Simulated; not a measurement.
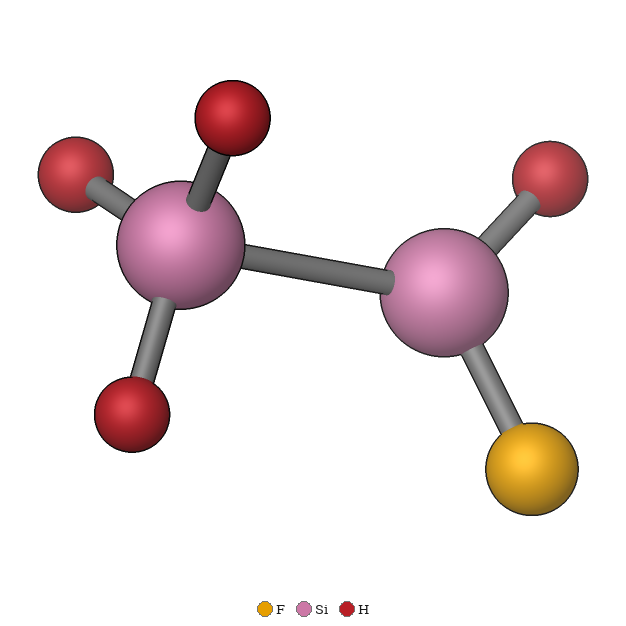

The species has charge +1 and is a spin singlet. The computed structure is the end point of a PBE0-D4/def2-TZVP optimisation. No frequency run is at hand to confirm it as a minimum. Level of theory: RHF-CCSD(T), frozen core/def2-TZVPP.

What is the T1 diagnostic?

0.015.

The CCSD(T)/def2-TZVPP run behind this (7 atoms in its input) took 19 s on 2 threads of Intel Xeon. The host was shared, and the program was a development build.
